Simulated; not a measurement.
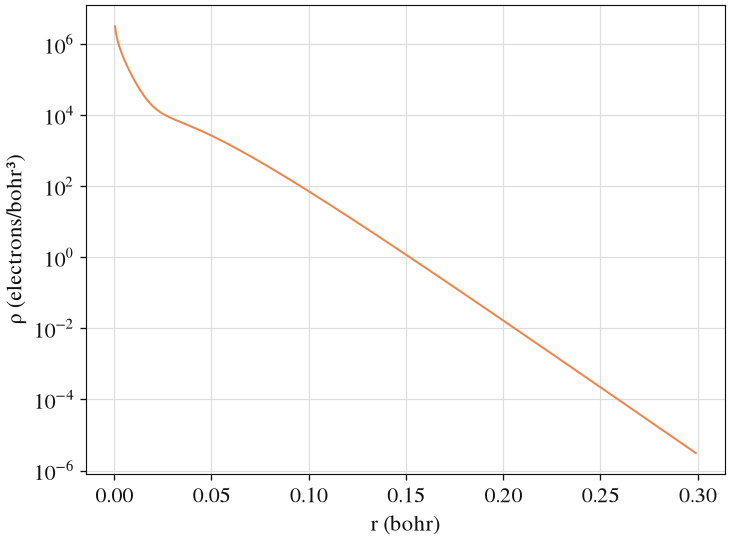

The Am⁸⁸⁺ ion; electrons: [He] 2s2 2p3 (2p1/2: 2, 2p3/2: 1). All numbers are computed, not measured: Dirac Kohn-Sham, PBE, spin-unpolarised, spherical densities, finite nucleus (the in-house radial solver).

The plot shows the electron density ρ(r) on a logarithmic scale.

### What does the plot show?

The density falls from 3.2×10⁶ electrons/bohr³ at the inner end (r = 0.00053 bohr) to 0.001 at r = 0.233 bohr, a common measure of the size of an atom or ion. The steps in the slope mark the shells; the radial density has its minima at 0.024 bohr.

Timing: the run behind this took 0.03 s of wall time on one thread (processor not recorded).
